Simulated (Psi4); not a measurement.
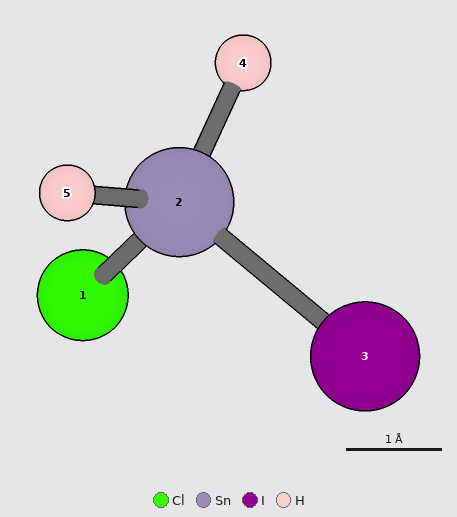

*The structure (ball-and-stick view, seen at a tilt; atoms are numbered from 1 in the order of the input). Sticks mark near contacts.*

Bond lengths as drawn: Cl–Sn 2.32 Å, H–Sn 1.70 Å and I–Sn 2.66 Å.

## Energy and gradient calculation of SnH2ICl

- system: SnH2ICl
- method: PBE0/def2-TZVPP, RKS, core potentials def2 (Psi4 1.11)

The geometry comes from this level: PBE0-D4/def2-TZVP.

Input file (clh2isn.py)
```python
import psi4

psi4.set_memory('1600 MB')
psi4.set_num_threads(1)
psi4.set_output_file('output.dat', False)

geom = psi4.geometry("""
0 1
Cl    -1.981000     0.761400     0.617200
Sn     0.039200     0.002600    -0.242200
I      1.500300    -0.887300     1.801200
H     -0.321300    -1.293700    -1.277500
H      0.812700     1.343200    -0.940000
symmetry c1
""")

psi4.set_options({
    'basis': 'def2-TZVPP',
    'scf_type': 'df',
    'guess': 'core',
})

energy_value = psi4.gradient('pbe0', molecule=geom)
print('gradient / Eh bohr^-1')
print(energy_value.np.round(6))
for k, v in sorted(psi4.core.scalar_variables().items()):
    print(f'{k:45s} {v:18.10f}')
```

Machine: 1 thread of AMD EPYC (Zen 5), 16 GiB of memory available, shared host.

Launch command:
```bash
python clh2isn.py
```

What the program printed
```
Psi4 1.11 release

gradient() will perform analytic gradient computation.

   => Loading Basis Set <=

    Name: DEF2-TZVPP
    Role: ORBITAL
    Keyword: BASIS

    !!!  WARNING: ECP capability is in beta. Please check occupations closely.  !!!

         ---------------------------------------------------------
                                   SCF
                              RKS Reference
                        1 Threads,   1525 MiB Core
         ---------------------------------------------------------

  ==> Geometry <==

    Molecular point group: c1
    Full point group: C1

    Geometry (in Angstrom), charge = 0, multiplicity = 1:

       Center              X                  Y                   Z               Mass
    ------------   -----------------  -----------------  -----------------  -----------------
         CL          -2.426105077651     1.063084575063    -0.154099334566    34.968852682000
         SN          -0.405905077651     0.304284575063    -1.013499334566   119.902201630000
         I            1.055194922349    -0.585615424937     1.029900665434   126.904471900000
         H           -0.766405077651    -0.992015424937    -2.048799334566     1.007825032230
         H            0.367594922349     1.644884575063    -1.711299334566     1.007825032230

  Running in c1 symmetry.

  Rotational constants: A =      0.14584  B =      0.02720  C =      0.02319 [cm^-1]
  Rotational constants: A =   4372.07523  B =    815.30079  C =    695.11649 [MHz]
  Nuclear repulsion =  277.004357334291683

  Charge       = 0
  Multiplicity = 1
  Electrons    = 66
  Nalpha       = 33
  Nbeta        = 33

  ==> Algorithm <==

  SCF Algorithm Type is DF.
  DIIS enabled.
  MOM disabled.
  Fractional occupation disabled.
  Guess Type is CORE.
  Energy threshold   = 1.00e-08
  Density threshold  = 1.00e-08
  Integral threshold = 1.00e-12

  ==> Primary Basis <==

  Basis Set: DEF2-TZVPP
    Blend: DEF2-TZVPP
    Number of shells: 58
    Number of basis functions: 170
    Number of Cartesian functions: 196
    Spherical Harmonics?: true
    Max angular momentum: 3

  Core potential: DEF2-TZVPP
    Number of shells: 8
    Number of ECP primitives: 47
    Number of ECP core electrons: 56
    Max angular momentum: 3

  ==> DFT Potential <==

   => LibXC <=

    Version 7.1.2

   => Composite Functional: PBE0 <=

    PBE0 Hyb-GGA Exchange-Correlation Functional

    Deriv               =              1
    GGA                 =           TRUE
    Meta                =          FALSE

    Exchange Hybrid     =           TRUE
    MP2 Hybrid          =          FALSE

   => Exchange Functionals <=

    0.7500   Perdew, Burke & Ernzerhof

   => Exact (HF) Exchange <=

    0.2500               HF

   => Correlation Functionals <=

    1.0000   Perdew, Burke & Ernzerhof

   => LibXC Density Thresholds  <==

    XC_HYB_GGA_XC_PBEH:  1.00E-15

   => Molecular Quadrature <=

    Radial Scheme          =       TREUTLER
    Pruning Scheme         =           NONE
    Nuclear Scheme         =       TREUTLER

    Blocking Scheme        =         OCTREE
    BS radius alpha        =              1
    Pruning alpha          =              1
    Radial Points          =             75
    Spherical Points       =            302
    Total Points           =         108007
    Total Blocks           =            891
    Max Points             =            256
    Max Functions          =            162
    Weights Tolerance      =       1.00E-15

   => Loading Basis Set <=

    Name: (DEF2-TZVPP AUX)
    Role: JKFIT
    Keyword: DF_BASIS_SCF

  ==> Integral Setup <==

  DFHelper Memory: AOs need 0.131 GiB; user supplied 0.760 GiB.
  SCF_SUBTYPE=INCORE selected. In-core MEM_DF algorithm will be used.
  Using in-core AOs.

  ==> MemDFJK: Density-Fitted J/K Matrices <==

    J tasked:                   Yes
    K tasked:                   Yes
    wK tasked:                   No
    Memory [MiB]:               777
    Algorithm:                 Core
    Schwarz Cutoff:           1E-12
    Mask sparsity (%):       6.6298
    Fitting Condition:        1E-10

   => Auxiliary Basis Set <=

  Basis Set: (DEF2-TZVPP AUX)
    Blend: DEF2-UNIVERSAL-JKFIT
    Number of shells: 142
    Number of basis functions: 600
    Number of Cartesian functions: 813
    Spherical Harmonics?: true
    Max angular momentum: 5

  Cached 100.0% of DFT collocation blocks in 0.358 [GiB].

  Minimum eigenvalue in the overlap matrix is 3.5347783544E-03.
  Reciprocal condition number of the overlap matrix is 7.6119568813E-04.
    Using symmetric orthogonalization.

  ==> Pre-Iterations <==

  SCF Guess: Core (One-Electron) Hamiltonian.

   -------------------------------------------------------
    Irrep   Nso     Nmo     Nalpha   Nbeta   Ndocc  Nsocc
   -------------------------------------------------------
     A        170     170      33      33      33       0
   -------------------------------------------------------
    Total     170     170      33      33      33       0
   -------------------------------------------------------

  ==> Iterations <==

                           Total Energy        Delta E     RMS |[F,P]|

   @DF-RKS iter   1:  -833.14800908020038   -8.33148e+02   1.30228e-01 ADIIS
   @DF-RKS iter   2:  -666.26709940664307    1.66881e+02   7.68391e-02 ADIIS/DIIS
   @DF-RKS iter   3:  -819.42660196259328   -1.53160e+02   7.98748e-02 ADIIS/DIIS
   @DF-RKS iter   4:  -954.44093290951082   -1.35014e+02   3.20626e-02 ADIIS/DIIS
   @DF-RKS iter   5:  -837.65726343981362    1.16784e+02   7.04565e-02 ADIIS/DIIS
   @DF-RKS iter   6:  -953.72274659888899   -1.16065e+02   2.16359e-02 ADIIS/DIIS
   @DF-RKS iter   7:  -941.03081769136168    1.26919e+01   4.10039e-02 ADIIS/DIIS
   @DF-RKS iter   8:  -972.41161263904462   -3.13808e+01   8.00665e-03 ADIIS/DIIS
   @DF-RKS iter   9:  -973.17055052434182   -7.58938e-01   3.24750e-03 ADIIS/DIIS
   @DF-RKS iter  10:  -973.31706741495316   -1.46517e-01   2.17162e-03 ADIIS/DIIS
   @DF-RKS iter  11:  -973.36483896828645   -4.77716e-02   6.18669e-04 ADIIS/DIIS
   @DF-RKS iter  12:  -973.36985029466007   -5.01133e-03   1.53601e-04 ADIIS/DIIS
   @DF-RKS iter  13:  -973.37001929810151   -1.69003e-04   8.74403e-05 DIIS
   @DF-RKS iter  14:  -973.37008083152750   -6.15334e-05   1.19220e-05 DIIS
   @DF-RKS iter  15:  -973.37008283936700   -2.00784e-06   4.61444e-06 DIIS
   @DF-RKS iter  16:  -973.37008315080539   -3.11438e-07   6.37774e-07 DIIS
   @DF-RKS iter  17:  -973.37008315663979   -5.83441e-09   9.97348e-08 DIIS
   @DF-RKS iter  18:  -973.37008315677735   -1.37561e-10   2.93989e-08 DIIS
   @DF-RKS iter  19:  -973.37008315678668   -9.32232e-12   1.24478e-08 DIIS
   @DF-RKS iter  20:  -973.37008315678838   -1.70530e-12   2.84273e-09 DIIS
  Energy and wave function converged.

  ==> Post-Iterations <==

   Electrons on quadrature grid:
      Ntotal   =   65.9999618452 ; deviation = -3.815e-05

    Orbital Energies [Eh]
    ---------------------

    Doubly Occupied:

       1A   -101.695263     2A     -9.521679     3A     -7.253747
       4A     -7.248488     5A     -7.248272     6A     -6.906057
       7A     -5.196714     8A     -4.918698     9A     -4.910464
      10A     -4.910118    11A     -3.531295    12A     -3.529517
      13A     -3.525837    14A     -1.945857    15A     -1.943038
      16A     -1.942742    17A     -1.935564    18A     -1.935528
      19A     -1.098770    20A     -1.095873    21A     -1.093192
      22A     -1.090270    23A     -1.090220    24A     -0.829596
      25A     -0.717663    26A     -0.544901    27A     -0.391425
      28A     -0.387402    29A     -0.366712    30A     -0.331038
      31A     -0.326750    32A     -0.292263    33A     -0.290135

    Virtual:

      34A     -0.067771    35A     -0.030909    36A      0.001143
      37A      0.040272    38A      0.077092    39A      0.079544
      40A      0.097857    41A      0.130409    42A      0.140470
      43A      0.147451    44A      0.152015    45A      0.183172
      46A      0.191219    47A      0.201942    48A      0.214761
      49A      0.258126    50A      0.274820    51A      0.276276
      52A      0.312402    53A      0.317796    54A      0.338020
      55A      0.351581    56A      0.377287    57A      0.401062
      58A      0.417380    59A      0.431427    60A      0.451645
      61A      0.479227    62A      0.495720    63A      0.504752
      64A      0.519712    65A      0.586565    66A      0.602724
      67A      0.623695    68A      0.673051    69A      0.722504
      70A      0.733104    71A      0.770794    72A      0.786301
      73A      0.843228    74A      0.868996    75A      0.872986
      76A      0.873335    77A      0.891044    78A      0.915115
      79A      0.947686    80A      0.956732    81A      0.981487
      82A      1.001225    83A      1.001426    84A      1.015709
      85A      1.042759    86A      1.051418    87A      1.052852
      88A      1.103536    89A      1.108696    90A      1.120621
      91A      1.134536    92A      1.204082    93A      1.207108
      94A      1.251711    95A      1.386182    96A      1.389582
      97A      1.449052    98A      1.471030    99A      1.472614
     100A      1.505490   101A      1.594141   102A      1.620434
     103A      1.771353   104A      1.780009   105A      1.864347
     106A      1.876073   107A      1.893915   108A      2.077797
     109A      2.087677   110A      2.096496   111A      2.097161
     112A      2.154951   113A      2.156308   114A      2.201348
     115A      2.259624   116A      2.264515   117A      2.270285
     118A      2.350525   119A      2.376648   120A      2.397196
     121A      2.465873   122A      2.483777   123A      2.524386
     124A      2.600722   125A      2.698955   126A      2.707827
     127A      3.058119   128A      3.058125   129A      3.064228
     130A      3.070532   131A      3.103273   132A      3.131708
     133A      3.156045   134A      3.211064   135A      3.226618
     136A      3.233550   137A      3.280143   138A      3.345755
     139A      3.451028   140A      3.461613   141A      3.485648
     142A      3.581496   143A      3.745647   144A      3.814201
     145A      3.858718   146A      3.893051   147A      3.908383
     148A      3.952977   149A      4.306992   150A      4.494428
     151A      4.598737   152A      8.085035   153A      8.087336
     154A      8.163647   155A      8.167329   156A      8.211259
     157A     10.769878   158A     10.777546   159A     10.951560
     160A     24.983977   161A     34.516837   162A     34.518413
     163A     34.676529   164A     36.472361   165A     36.898450
     166A     37.034908   167A     37.162834   168A     42.787165
     169A    113.643484   170A    118.174413

    Final Occupation by Irrep:
              A
    DOCC [    33 ]
    NA   [    33 ]
    NB   [    33 ]

  @DF-RKS Final Energy:  -973.37008315678838

   => Energetics <=

    Nuclear Repulsion Energy =            277.0043573342916829
    One-Electron Energy =               -2083.8111486709390192
    Two-Electron Energy =                 885.9888730370422536
    DFT Exchange-Correlation Energy =     -52.5521648571832856
    Empirical Dispersion Energy =           0.0000000000000000
    VV10 Nonlocal Energy =                  0.0000000000000000
    Total Energy =                       -973.3700831567883824

Computation Completed

Properties will be evaluated at   0.000000,   0.000000,   0.000000 [a0]

Properties computed using the SCF density matrix

 Multipole Moments:

 ------------------------------------------------------------------------------------
     Multipole            Electronic (a.u.)      Nuclear  (a.u.)        Total (a.u.)
 ------------------------------------------------------------------------------------

 L = 1.  Multiply by 2.5417464519 to convert [e a0] to [Debye]
 Dipole X            :         46.1554228          -45.7174546            0.4379682
 Dipole Y            :        -20.4646794           20.3697017           -0.0949777
 Dipole Z            :          4.8056825           -5.5354917           -0.7298093
 Magnitude           :                                                    0.8564219

 ------------------------------------------------------------------------------------

	total time  =         12 seconds =       0.20 minutes

         ------------------------------------------------------------
                                   SCF GRAD
         ------------------------------------------------------------

  ==> Geometry <==

    Molecular point group: c1
    Full point group: C1

    Geometry (in Angstrom), charge = 0, multiplicity = 1:

       Center              X                  Y                   Z               Mass
    ------------   -----------------  -----------------  -----------------  -----------------
         CL          -2.426105077651     1.063084575063    -0.154099334566    34.968852682000
         SN          -0.405905077651     0.304284575063    -1.013499334566   119.902201630000
         I            1.055194922349    -0.585615424937     1.029900665434   126.904471900000
         H           -0.766405077651    -0.992015424937    -2.048799334566     1.007825032230
         H            0.367594922349     1.644884575063    -1.711299334566     1.007825032230

  Nuclear repulsion =  277.004357334291683

  ==> Basis Set <==

  Basis Set: DEF2-TZVPP
    Blend: DEF2-TZVPP
    Number of shells: 58
    Number of basis functions: 170
    Number of Cartesian functions: 196
    Spherical Harmonics?: true
    Max angular momentum: 3

  Core potential: DEF2-TZVPP
    Number of shells: 8
    Number of ECP primitives: 47
    Number of ECP core electrons: 56
    Max angular momentum: 3

  ==> DFJKGrad: Density-Fitted SCF Gradients <==

    Gradient:                    1
    J tasked:                  Yes
    K tasked:                  Yes
    wK tasked:                  No
    Integrals threads:           1
    Memory [MiB]:             1144
    Schwarz Cutoff:          1E-12
    Fitting Condition:       1E-10

   => Auxiliary Basis Set <=

  Basis Set: (DEF2-TZVPP AUX)
    Blend: DEF2-UNIVERSAL-JKFIT
    Number of shells: 142
    Number of basis functions: 600
    Number of Cartesian functions: 813
    Spherical Harmonics?: true
    Max angular momentum: 5

  ==> DFT Potential <==

   => LibXC <=

    Version 7.1.2

   => Composite Functional: PBE0 <=

    PBE0 Hyb-GGA Exchange-Correlation Functional

    Deriv               =              1
    GGA                 =           TRUE
    Meta                =          FALSE

    Exchange Hybrid     =           TRUE
    MP2 Hybrid          =          FALSE

   => Exchange Functionals <=

    0.7500   Perdew, Burke & Ernzerhof

   => Exact (HF) Exchange <=

    0.2500               HF

   => Correlation Functionals <=

    1.0000   Perdew, Burke & Ernzerhof

   => LibXC Density Thresholds  <==

    XC_HYB_GGA_XC_PBEH:  1.00E-15

   => Molecular Quadrature <=

    Radial Scheme          =       TREUTLER
    Pruning Scheme         =           NONE
    Nuclear Scheme         =       TREUTLER

    Blocking Scheme        =         OCTREE
    BS radius alpha        =              1
    Pruning alpha          =              1
    Radial Points          =             75
    Spherical Points       =            302
    Total Points           =         108007
    Total Blocks           =            891
    Max Points             =            256
    Max Functions          =            162
    Weights Tolerance      =       1.00E-15

  -Total Gradient:
     Atom            X                  Y                   Z
    ------   -----------------  -----------------  -----------------
       1        0.000017097222    -0.000019595563     0.000097841371
       2       -0.000068592792     0.000000771267     0.000080759531
       3       -0.000227560508     0.000162669473    -0.000506227612
       4        0.000013836917     0.000101451857     0.000107373966
       5       -0.000064373516    -0.000084790982     0.000073742290

	total time  =          5 seconds =       0.08 minutes
```

Standard output
```
gradient / Eh bohr^-1
[[ 1.70e-05 -2.00e-05  9.80e-05]
 [-6.90e-05  1.00e-06  8.10e-05]
 [-2.28e-04  1.63e-04 -5.06e-04]
 [ 1.40e-05  1.01e-04  1.07e-04]
 [-6.40e-05 -8.50e-05  7.40e-05]]
CURRENT ENERGY                                   -973.3700831568
CURRENT REFERENCE ENERGY                         -973.3700831568
DD SOLVATION ENERGY                                 0.0000000000
DFT FUNCTIONAL TOTAL ENERGY                      -973.3700831568
DFT TOTAL ENERGY                                 -973.3700831568
DFT VV10 ENERGY                                     0.0000000000
DFT XC ENERGY                                     -52.5521648572
GRID ELECTRONS ALPHA                               32.9999809226
GRID ELECTRONS BETA                                32.9999809226
GRID ELECTRONS TOTAL                               65.9999618452
NUCLEAR REPULSION ENERGY                          277.0043573343
ONE-ELECTRON ENERGY                             -2083.8111486709
PCM POLARIZATION ENERGY                             0.0000000000
PE ENERGY                                           0.0000000000
SCF ITERATION ENERGY                             -973.3700831568
SCF ITERATIONS                                     20.0000000000
SCF TOTAL ENERGY                                 -973.3700831568
TWO-ELECTRON ENERGY                               885.9888730370
XC GRID RADIAL POINTS                              75.0000000000
XC GRID SPHERICAL POINTS                          302.0000000000
XC GRID TOTAL POINTS                           108007.0000000000
```

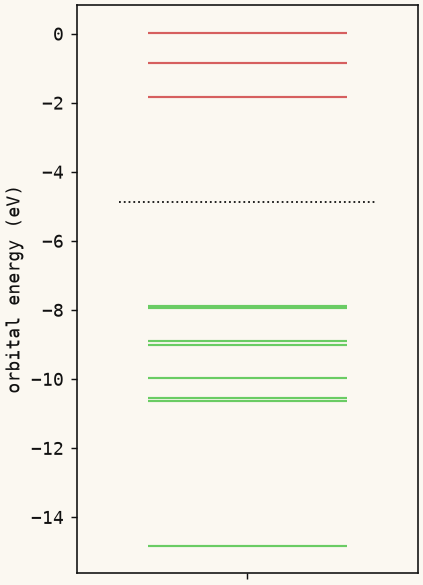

*Orbital energies near the frontier; the dotted line parts filled from empty levels, and levels within 0.02 eV of each other stand side by side.*

Highest filled −7.89 eV, lowest empty −1.84 eV, 6.05 eV apart.

Key numbers

```json
{"quantity": "outcome", "value": "converged"}
{"quantity": "total energy", "value": "−973.370083 hartree"}
{"quantity": "basis functions", "value": "170"}
{"quantity": "largest force", "value": "0.030 eV/Å"}
{"quantity": "HOMO", "value": "−7.89 eV"}
{"quantity": "LUMO", "value": "−1.84 eV"}
{"quantity": "dipole moment", "value": "2.18 D"}
{"quantity": "wall time", "value": "17 s"}
{"quantity": "peak memory", "value": "0.74 GiB"}
```
